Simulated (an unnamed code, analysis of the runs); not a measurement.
# A homologous series of junctions, from (CH2)3 chain with thiolate ends, between Au (111) faces with adatoms, part 3 of 4

Aim: the decay constant of the conductance with molecular length.

unnamed code; DFT PBE, plane waves, PAW; relaxation of a junction, electrodes held but for their tips (the session's first sound run).

So far, conductance of the junction (G₀): step 3 (transmission, 85 atoms, molecule alkane C3, thiolate ends …) 0.0883.

### Step 5. Relaxing the junction, 91 atoms, molecule alkane C5, thiolate ends, units 5

This step: DFT PBE, plane waves, PAW; relaxation of a junction, electrodes held but for their tips (unnamed code).

System of this step: (CH2)5 chain with thiolate ends, between Au (111) faces with adatoms. The cell holds 91 atoms: 74 Au, 2 S, 5 C and 10 H. Cell: a = 8.825 Å, b = 8.825 Å, c = 31.819 Å, α = 90.0°, β = 90.0°, γ = 60.0°. Electrodes: Au (111) 3x3 face with an adatom; the apex atoms were set 10.540 Å apart; the free molecule is SCCCCCS. Regions: lower lead, 37 atoms (37 Au); bridge, 17 atoms (2 S, 5 C and 10 H); upper lead, 37 atoms (37 Au). The structure is stacked along c, and the current runs across the ab planes.

The bridge and the electrodes' tips relax, while 72 atoms stay at the lead's spacing, so that the ends still repeat as a lead.

input.yaml

```yaml
crystal:
  lattice:
    - [8.8246926292, 0.0, 0.0]
    - [4.4123463146, 7.6424079975, 0.0]
    - [0.0, 0.0, 31.8192862502]
  atoms:
    - { symbol: Au, position: [0.722222222, 0.722222222, 0.0] }
    - { symbol: Au, position: [0.722222222, 0.055555556, 0.0] }
    - { symbol: Au, position: [0.722222222, 0.388888889, 0.0] }
    - { symbol: Au, position: [0.055555556, 0.722222222, 0.0] }
    - { symbol: Au, position: [0.055555556, 0.055555556, 0.0] }
    - { symbol: Au, position: [0.055555556, 0.388888889, 0.0] }
    - { symbol: Au, position: [0.388888889, 0.722222222, 0.0] }
    - { symbol: Au, position: [0.388888889, 0.055555556, 0.0] }
    - { symbol: Au, position: [0.388888889, 0.388888889, 0.0] }
    - { symbol: Au, position: [0.833333333, 0.833333333, 0.075481804] }
    - { symbol: Au, position: [0.833333333, 0.166666667, 0.075481804] }
    - { symbol: Au, position: [0.833333333, 0.5, 0.075481804] }
    - { symbol: Au, position: [0.166666667, 0.833333333, 0.075481804] }
    - { symbol: Au, position: [0.166666667, 0.166666667, 0.075481804] }
    - { symbol: Au, position: [0.166666667, 0.5, 0.075481804] }
    - { symbol: Au, position: [0.5, 0.833333333, 0.075481804] }
    - { symbol: Au, position: [0.5, 0.166666667, 0.075481804] }
    - { symbol: Au, position: [0.5, 0.5, 0.075481804] }
    - { symbol: Au, position: [0.944444444, 0.944444444, 0.150963607] }
    - { symbol: Au, position: [0.944444444, 0.277777778, 0.150963607] }
    - { symbol: Au, position: [0.944444444, 0.611111111, 0.150963607] }
    - { symbol: Au, position: [0.277777778, 0.944444444, 0.150963607] }
    - { symbol: Au, position: [0.277777778, 0.277777778, 0.150963607] }
    - { symbol: Au, position: [0.277777778, 0.611111111, 0.150963607] }
    - { symbol: Au, position: [0.611111111, 0.944444444, 0.150963607] }
    - { symbol: Au, position: [0.611111111, 0.277777778, 0.150963607] }
    - { symbol: Au, position: [0.611111111, 0.611111111, 0.150963607] }
    - { symbol: Au, position: [0.055555556, 0.055555556, 0.226445411] }
    - { symbol: Au, position: [0.055555556, 0.388888889, 0.226445411] }
    - { symbol: Au, position: [0.055555556, 0.722222222, 0.226445411] }
[... 55 atom lines left out ...]
    - { symbol: Au, position: [0.944444444, 0.611111111, 0.924518196] }
    - { symbol: Au, position: [0.944444444, 0.944444444, 0.924518196] }
    - { symbol: Au, position: [0.944444444, 0.277777778, 0.924518196] }
    - { symbol: Au, position: [0.277777778, 0.611111111, 0.924518196] }
    - { symbol: Au, position: [0.277777778, 0.944444444, 0.924518196] }
    - { symbol: Au, position: [0.277777778, 0.277777778, 0.924518196] }
kpoints:
  mp_grid: { grid: [2, 2, 1] }
scf:
  occupations: { method: fermi_dirac, width: 0.1 }
hamiltonian:
  xc: pbe
relax:
  constraints:
    - { sites: [0, 1, 2, 3, 4, 5, 6, 7, 8, 9, 10, 11, 12, 13, 14, 15, 16, 17, 18, 19, 20, 21, 22, 23, 24, 25, 26, 27, 28, 29, 30, 31, 32, 33, 34, 35, 55, 56, 57, 58, 59, 60, 61, 62, 63, 64, 65, 66, 67, 68, 69, 70, 71, 72, 73, 74, 75, 76, 77, 78, 79, 80, 81, 82, 83, 84, 85, 86, 87, 88, 89, 90] }
  f_tol: 0.05
  max_steps: 35
```

Command:

```
$ dft run input.yaml --threads 16 --pin off --max-ram 61440MiB --backend cuda --events-out ev --progress --plain --runs-dir out --max-vram 78GiB
```

Numbers of over 12 decimals in the logs are rounded to 6 here.

The program printed:

```text
[...]
Crystal: 91 atoms, lattice volume = 2145.953 Å³
Basis set: ecut = 420 eV, 41981 PW (Γ), exchange–correlation on 120×120×432 points (8 copies of the dense FFT grid, shifted against one another)
Bands: 869, of which v1, the nominal top of the filled ones, is band 724 counted from 1 (723 counted from 0)
Symmetry: 1 space group operations
[...]
k-points: 4
[...]
- { symbol: H, position: [0.249976, 0.838137, 0.463617] }
    - { symbol: H, position: [0.429007, 0.639923, 0.481352] }
    - { symbol: H, position: [0.180657, 0.566995, 0.505278] }
    - { symbol: H, position: [0.042998, 0.796043, 0.503485] }
    - { symbol: H, position: [0.156620, 0.708223, 0.575050] }
    - { symbol: H, position: [0.253136, 0.826258, 0.553531] }
[...]
- { symbol: Au, position: [0.944444, 0.277778, 0.924518] }
    - { symbol: Au, position: [0.277777778, 0.611111, 0.924518] }
    - { symbol: Au, position: [0.277778, 0.944444, 0.924518] }
    - { symbol: Au, position: [0.277777778, 0.277778, 0.924518] }
```

Elapsed: 66 s, on 1 × NVIDIA GB200 with 16 threads of Arm Neoverse V2, shared host; peak memory 1.9 GiB; 3.1 min of CPU time.

Step by step (22 of 32):

| step | energy less that of the first step (eV) | largest force component (eV/Å) |
| --- | --- | --- |
| 1 | 0.0000 | 0.6684 |
| 2 | -0.1172 | 1.0704 |
| 4 | -0.2703 | 0.3123 |
| 5 | -0.2895 | 0.1327 |
| 7 | -0.3177 | 0.2029 |
| 8 | -0.3273 | 0.3351 |
| 10 | -0.3509 | 0.2531 |
| 11 | -0.3577 | 0.2614 |
| 13 | -0.3701 | 0.0743 |
| 14 | -0.3748 | 0.1004 |
| 16 | -0.3788 | 0.0696 |
| 17 | -0.3804 | 0.0561 |
| 19 | -0.3818 | 0.0546 |
| 20 | -0.3825 | 0.0378 |
| 22 | -0.3834 | 0.0373 |
| 23 | -0.3840 | 0.0488 |
| 25 | -0.3856 | 0.0673 |
| 26 | -0.3864 | 0.0696 |
| 28 | -0.3885 | 0.1028 |
| 29 | -0.3895 | 0.0764 |
| 31 | -0.3924 | 0.0413 |
| 32 | -0.3924 | 0.0413 |

The atoms that moved most (Å):

| atom | dx | dy | dz | length |
| --- | --- | --- | --- | --- |
| H50 | 0.491 | 1.716 | 0.347 | 1.819 |
| H52 | 0.449 | 1.715 | 0.151 | 1.779 |
| H51 | 0.200 | 1.654 | 0.043 | 1.667 |
| C42 | 0.347 | 1.587 | 0.098 | 1.627 |
| H46 | 0.828 | 1.282 | 0.550 | 1.623 |
| H49 | 0.207 | 1.519 | -0.134 | 1.539 |
| C41 | 0.386 | 1.482 | 0.118 | 1.536 |
| H53 | 0.396 | 1.396 | 0.142 | 1.459 |

The largest force component on a free atom ends at 0.041 eV/Å, under the limit of 0.05. The apex atoms end 10.66 Å apart, and their nearest bridge atoms lie at 2.27 Å (Au–S) and 2.26 Å (Au–S).

### Step 6. Transmission between the leads, 91 atoms, molecule alkane C5, thiolate ends, units 5

This step: DFT PBE, plane waves, PAW; transmission of a junction between electrodes (unnamed code).

The transmission is computed for this geometry in the same way.

input.yaml: that of step 5 with these lines changed.

```diff
@@ -44,3 +44,3 @@
 kpoints:
-  mp_grid: { grid: [2, 2, 1] }
+  mp_grid: { grid: [4, 4, 1] }
 scf:
@@ -49,6 +49,7 @@
   xc: pbe
-relax:
-  constraints:
-    - { sites: [0, 1, 2, 3, 4, 5, 6, 7, 8, 9, 10, 11, 12, 13, 14, 15, 16, 17, 18, 19, 20, 21, 22, 23, 24, 25, 26, 27, 28, 29, 30, 31, 32, 33, 34, 35, 55, 56, 57, 58, 59, 60, 61, 62, 63, 64, 65, 66, 67, 68, 69, 70, 71, 72, 73, 74, 75, 76, 77, 78, 79, 80, 81, 82, 83, 84, 85, 86, 87, 88, 89, 90] }
-  f_tol: 0.05
-  max_steps: 35
+output:
+  transmission: { leads: [[82, 0]], e_range: [-0.7, 0.7], de: 0.035, kmesh: [4, 4] }
+  dos: { projected: true, e_range: [-5, 4] }
+  write_potential: true
+  write_density: true
+  volumetric_format: npy
```

Atom lines that are left out differ too.

The program printed:

```text
[...]
Crystal: 91 atoms, lattice volume = 2145.953 Å³
Basis set: ecut = 420 eV, 41981 PW (Γ)
Bands: 869, of which v1, the nominal top of the filled ones, is band 724 counted from 1 (723 counted from 0)
Symmetry: 1 space group operations
[...]
k-points: 10 of 16 (time reversal used)
[...]
basis      : 595 plane waves across, 49 finite elements along
  points     : 10, standing for a mesh of 4 x 4
  on the GPU : 9 of these points; the CPU solved the others: they were too small for the GPU, or it had no memory for them, could not solve them or had refused or failed an earlier call
[...]
filled         : 4.7 meV over the level at which it is neutral
    channels       : 7.687500e0 a spin
[...]
junction   : crystal 0 to crystal 0, -0.50 to 28.91 Å
    transmission   : 1.338707e-3 a spin
[...]
resistance     : 5.7873e0 Ω µm² beyond half of each lead's own
[key lines of the parts left out:]
SCF converged after 10 iterations
```

Wall time 7.7 min (1 × NVIDIA GB200 with 16 threads); peak memory 18 GiB; 74 min of CPU time.

The conductance is 0.00150 G₀. The conductance is 0.017 times that of the last run that gave one. This chain holds gauche bonds, so it is not the stretched conformer. The lead's Hamiltonian steps by 21.7 meV, which the program lets pass, though it counts in the error estimate. The largest term of the program's error estimate is 288 %, from band edges of the leads and from resonances.

### Step 7. Conductance and thermopower from T(E), 91 atoms

This step: Landauer integrals over the computed T(E), interpolated linearly between its energies (analysis of the runs above).

T(E) held rigid; rough near sharp steps of T(E). The conductance at 300 K by shift of the leads' level:

| shift of the leads' level (eV) | conductance at 300 K (G₀) |
| --- | --- |
| -0.350 | 0.0253 |
| -0.300 | 0.0173 |
| -0.250 | 0.0105 |
| -0.200 | 0.00802 |
| -0.150 | 0.00834 |
| -0.100 | 0.00549 |
| -0.050 | 0.00255 |
| 0.000 | 0.00153 |
| 0.050 | 0.00116 |
| 0.100 | 9.6e-4 |
| 0.150 | 8.2e-4 |
| 0.200 | 7.5e-4 |
| 0.250 | 9.1e-4 |
| 0.300 | 0.00175 |
| 0.350 | 0.00365 |

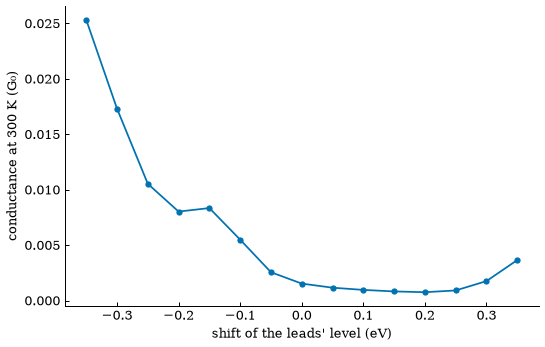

Conductance at 300 K against shift of the leads' level.

The thermopower is 65.5 μV/K. The Lorenz ratio is 1.47, where the Wiedemann-Franz law gives 1. These values rest on a semilocal level alignment and on the mesh across the current. Moving the level by up to 0.1 eV either way gives 26 to 105 μV/K.

### Step 8. Relaxing the junction, 97 atoms, molecule alkane C7, thiolate ends, units 7

This step: DFT PBE, plane waves, PAW; relaxation of a junction, electrodes held but for their tips (unnamed code).

System of this step: (CH2)7 chain with thiolate ends, between Au (111) faces with adatoms. The cell holds 97 atoms: 74 Au, 2 S, 7 C and 14 H. Its edges and angles: a = 8.825 Å, b = 8.825 Å, c = 33.810 Å, α = 90.0°, β = 90.0°, γ = 60.0°. Electrodes: Au (111) 3x3 face with an adatom; the apex atoms were set 12.530 Å apart; the free molecule is SCCCCCCCS. Regions: lower lead, 37 atoms (37 Au); bridge, 23 atoms (2 S, 7 C and 14 H); upper lead, 37 atoms (37 Au). The structure is stacked along c, and the current runs across the ab planes.

The bridge and the electrodes' tips relax, while 72 atoms stay at the lead's spacing, so that the ends still repeat as a lead.

input.yaml

```yaml
crystal:
  lattice:
    - [8.8246926292, 0.0, 0.0]
    - [4.4123463146, 7.6424079975, 0.0]
    - [0.0, 0.0, 33.8100639579]
  atoms:
    - { symbol: Au, position: [0.722222222, 0.722222222, 0.0] }
    - { symbol: Au, position: [0.722222222, 0.055555556, 0.0] }
    - { symbol: Au, position: [0.722222222, 0.388888889, 0.0] }
    - { symbol: Au, position: [0.055555556, 0.722222222, 0.0] }
    - { symbol: Au, position: [0.055555556, 0.055555556, 0.0] }
    - { symbol: Au, position: [0.055555556, 0.388888889, 0.0] }
    - { symbol: Au, position: [0.388888889, 0.722222222, 0.0] }
    - { symbol: Au, position: [0.388888889, 0.055555556, 0.0] }
    - { symbol: Au, position: [0.388888889, 0.388888889, 0.0] }
    - { symbol: Au, position: [0.833333333, 0.833333333, 0.071037343] }
    - { symbol: Au, position: [0.833333333, 0.166666667, 0.071037343] }
    - { symbol: Au, position: [0.833333333, 0.5, 0.071037343] }
    - { symbol: Au, position: [0.166666667, 0.833333333, 0.071037343] }
    - { symbol: Au, position: [0.166666667, 0.166666667, 0.071037343] }
    - { symbol: Au, position: [0.166666667, 0.5, 0.071037343] }
    - { symbol: Au, position: [0.5, 0.833333333, 0.071037343] }
    - { symbol: Au, position: [0.5, 0.166666667, 0.071037343] }
    - { symbol: Au, position: [0.5, 0.5, 0.071037343] }
    - { symbol: Au, position: [0.944444444, 0.944444444, 0.142074687] }
    - { symbol: Au, position: [0.944444444, 0.277777778, 0.142074687] }
    - { symbol: Au, position: [0.944444444, 0.611111111, 0.142074687] }
    - { symbol: Au, position: [0.277777778, 0.944444444, 0.142074687] }
    - { symbol: Au, position: [0.277777778, 0.277777778, 0.142074687] }
    - { symbol: Au, position: [0.277777778, 0.611111111, 0.142074687] }
    - { symbol: Au, position: [0.611111111, 0.944444444, 0.142074687] }
    - { symbol: Au, position: [0.611111111, 0.277777778, 0.142074687] }
    - { symbol: Au, position: [0.611111111, 0.611111111, 0.142074687] }
    - { symbol: Au, position: [0.055555556, 0.055555556, 0.21311203] }
    - { symbol: Au, position: [0.055555556, 0.388888889, 0.21311203] }
    - { symbol: Au, position: [0.055555556, 0.722222222, 0.21311203] }
[... 61 atom lines left out ...]
    - { symbol: Au, position: [0.944444444, 0.611111111, 0.928962657] }
    - { symbol: Au, position: [0.944444444, 0.944444444, 0.928962657] }
    - { symbol: Au, position: [0.944444444, 0.277777778, 0.928962657] }
    - { symbol: Au, position: [0.277777778, 0.611111111, 0.928962657] }
    - { symbol: Au, position: [0.277777778, 0.944444444, 0.928962657] }
    - { symbol: Au, position: [0.277777778, 0.277777778, 0.928962657] }
kpoints:
  mp_grid: { grid: [2, 2, 1] }
scf:
  occupations: { method: fermi_dirac, width: 0.1 }
hamiltonian:
  xc: pbe
relax:
  constraints:
    - { sites: [0, 1, 2, 3, 4, 5, 6, 7, 8, 9, 10, 11, 12, 13, 14, 15, 16, 17, 18, 19, 20, 21, 22, 23, 24, 25, 26, 27, 28, 29, 30, 31, 32, 33, 34, 35, 61, 62, 63, 64, 65, 66, 67, 68, 69, 70, 71, 72, 73, 74, 75, 76, 77, 78, 79, 80, 81, 82, 83, 84, 85, 86, 87, 88, 89, 90, 91, 92, 93, 94, 95, 96] }
  f_tol: 0.05
  max_steps: 35
```

The program printed:

```text
[...]
Crystal: 97 atoms, lattice volume = 2280.215 Å³
Basis set: ecut = 420 eV, 44555 PW (Γ), exchange–correlation on 120×120×480 points (8 copies of the dense FFT grid, shifted against one another)
Bands: 876, of which v1, the nominal top of the filled ones, is band 730 counted from 1 (729 counted from 0)
Symmetry: 1 space group operations
[...]
k-points: 4
[...]
- { symbol: Au, position: [0.503281, 0.501541, 0.651320] }
    - { symbol: Au, position: [0.277777778, 0.277778, 0.715850627] }
    - { symbol: Au, position: [0.277777778, 0.611111, 0.715850627] }
    - { symbol: Au, position: [0.277778, 0.944444, 0.715850627] }
    - { symbol: Au, position: [0.611111111, 0.277778, 0.715850627] }
    - { symbol: Au, position: [0.611111111, 0.611111, 0.715850627] }
[...]
- { symbol: Au, position: [0.944444, 0.277778, 0.928963] }
    - { symbol: Au, position: [0.277777778, 0.611111, 0.928963] }
    - { symbol: Au, position: [0.277778, 0.944444, 0.928963] }
    - { symbol: Au, position: [0.277777778, 0.277778, 0.928963] }
```

Wall time 46 s (1 × NVIDIA GB200 with 16 threads); peak memory 2 GiB; 2.3 min of CPU time.

Relaxation path (22 of 23):

| step | energy less that of the first step (eV) | largest force component (eV/Å) |
| --- | --- | --- |
| 1 | 0.0000 | 0.7464 |
| 2 | -0.0944 | 1.0383 |
| 3 | -0.2164 | 0.2388 |
| 4 | -0.2668 | 0.1967 |
| 5 | -0.3057 | 0.1753 |
| 6 | -0.3323 | 0.1989 |
| 7 | -0.3528 | 0.2523 |
| 8 | -0.3688 | 0.3319 |
| 9 | -0.3864 | 0.2482 |
| 10 | -0.4019 | 0.2929 |
| 11 | -0.4135 | 0.2782 |
| 13 | -0.4296 | 0.2339 |
| 14 | -0.4442 | 0.0962 |
| 15 | -0.4465 | 0.2188 |
| 16 | -0.4532 | 0.0709 |
| 17 | -0.4557 | 0.0065 |
| 18 | -0.4586 | 0.0700 |
| 19 | -0.4595 | 0.0766 |
| 20 | -0.4605 | 0.0522 |
| 21 | -0.4612 | 0.0126 |
| 22 | -0.4617 | 0.0157 |
| 23 | -0.4622 | 0.0277 |

The atoms that moved most (Å):

| atom | dx | dy | dz | length |
| --- | --- | --- | --- | --- |
| S46 | 1.937 | 0.135 | -1.010 | 2.189 |
| H59 | 0.159 | 1.922 | -0.652 | 2.036 |
| H56 | -0.503 | 1.734 | -0.303 | 1.831 |
| H57 | 1.334 | 0.660 | -0.727 | 1.657 |
| H55 | -1.116 | 0.589 | 0.422 | 1.331 |
| C45 | 0.409 | 0.794 | -0.335 | 0.954 |
| H58 | 0.722 | -0.563 | 0.031 | 0.916 |
| C43 | -0.396 | 0.824 | -0.006 | 0.914 |

The largest force component on a free atom ends at 0.028 eV/Å, under the limit of 0.05. The apex atoms end 12.63 Å apart, and their nearest bridge atoms lie at 2.27 Å (Au–S) and 2.27 Å (Au–S).

(Part 3 of 4 ends here.)

[Logs are printed without paths, hosts, clocks, repeated set-up lines and the standing remarks that a program may print on its own settings, such as how far it seeks lower states.]

[Hosts, paths, dates, database ids (printed as entryN), source tags and the programs' standing remarks are cut or masked in the printed files.]
